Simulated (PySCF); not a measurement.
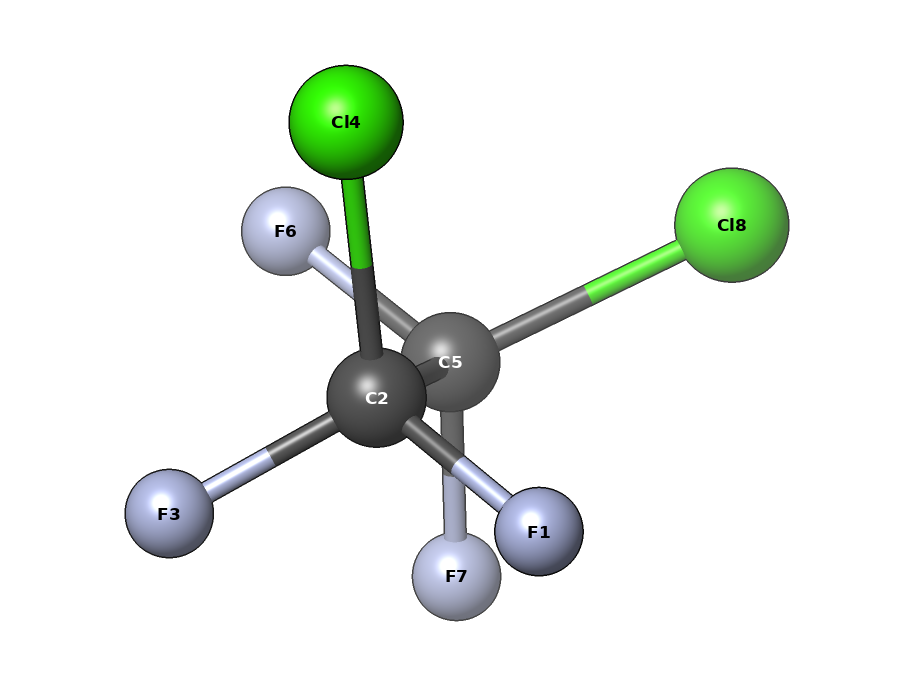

C5 lies behind C2. The molecule seen a little off the C2–C5 bond, C2 in front. Atoms fade into the background with distance from the viewer. The geometry was computed by an optimisation with PBE0-D3(BJ)/def2-SVP. No frequency run is at hand to confirm it as a minimum.

What is the torsion angle Cl4–C2–C5–Cl8? The sign is positive where the front bond must turn clockwise to cover the back bond.

Answer. 63°, synclinal (gauche). The bonds about C2–C5 are staggered.

The PBE0-D3(BJ)/def2-SVP geometry optimisation behind this (8 atoms in its input) took 44 s of wall time on one thread (processor not recorded).
